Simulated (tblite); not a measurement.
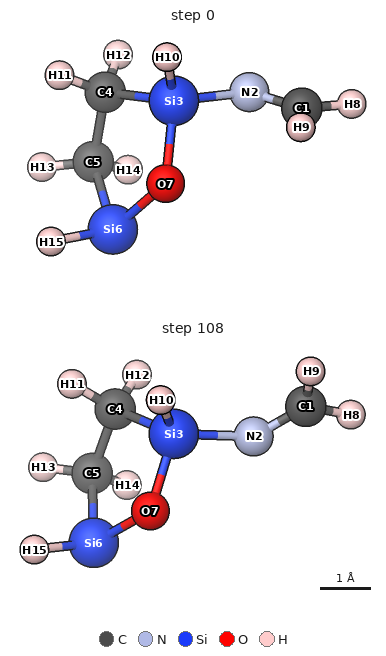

The structure of C$_{3}$H$_{8}$NOSi$_{2}$ (multiplicity 2) before (top) and after (bottom) a relaxation, at one scale.

The picture is a ball-and-stick view, seen from a free direction.

Level of theory: tblite, GFN2-xTB geometry optimisation, gas phase. 

**Summarise the run.**

Over 108 geometry steps the energy falls by 47.9 kJ/mol. The largest move after the best rigid fit is that of H9, 1.42 Å. By element the largest moves are H 1.42 Å, N 0.69 Å, Si 0.43 Å, O 0.42 Å, C 0.32 Å. Among the contacts that change: Si3–O7 1.710 → 1.629 Å, Si6–O7 1.718 → 1.652 Å, C1–N2 1.295 → 1.246 Å, C5–Si6 1.959 → 1.914 Å. Bond angles that change, for instance: C1–N2–Si3 116.6° → 132.3°, C5–Si6–H15 108.0° → 116.7°, N2–Si3–H10 113.1° → 120.2°. Among other motions, torsion angles change about N2–Si3 by about 70°.

Timing: the GFN2-xTB geometry optimisation behind this (15 atoms in its input) took 1.2 s on one thread of Arm Neoverse N1, with a peak memory of 0.18 GiB. The host was shared with other jobs.
